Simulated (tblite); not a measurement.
**Run report: C6H6OP2, nudged elastic band**

The run: nudged elastic band of C6H6OP2, SMILES CC(=O)c1pcccp1. Method and program: GFN2-xTB climbing-image nudged elastic band, gas phase (tblite 0.8.0).

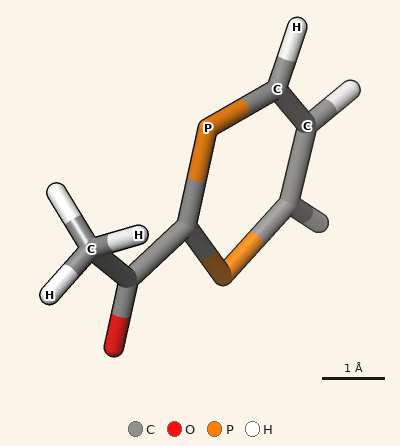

The structure (stick view, seen at a tilt).

Input:
```
{"job": {"kind": "neb", "xc": "GFN2-xTB", "basis": "xTB", "atoms": [4, 3, 1, 0], "turn": 180}, "charge": 0, "multiplicity": 1}
C      2.766529     0.675076    -0.130534
C      1.834769    -0.471809    -0.407474
O      2.219036    -1.543533    -0.832071
C      0.396488    -0.278596    -0.151318
P     -0.472508    -1.744128    -0.566931
C     -2.114786    -1.313838    -0.200322
C     -2.612713    -0.126403     0.298510
C     -1.879334     1.001347     0.613769
P     -0.170615     1.247211     0.473741
H      2.697268     0.962201     0.917345
H      2.484335     1.533037    -0.738516
H      3.787533     0.383141    -0.362221
H     -2.833274    -2.101410    -0.395063
H     -3.684337    -0.070775     0.459233
H     -2.422806     1.856468     0.999937
```

The first line tells a small driver script what to run in tblite; the rest is the geometry in Å.

Launch command:
```bash
OMP_NUM_THREADS=1 python <driver script> task.json out
```

The program's output:
```
image   E - E0 / eV
  0       0.0000
  1       0.0152
  2       0.0759
  3       0.1711
  4       0.2192
  5       0.1717
  6       0.0852
  7       0.0267
  8      -0.0000
```

Key numbers:

| quantity | value |
| --- | --- |
| outcome | converged |
| forward barrier | 0.219 eV |
| hardware | 1 CPU thread, shared host |
| wall time | 13 s |
| peak memory | 0.18 GiB |

Hardware: one thread of Intel Xeon at 2.5 GHz. The machine was shared with other jobs.
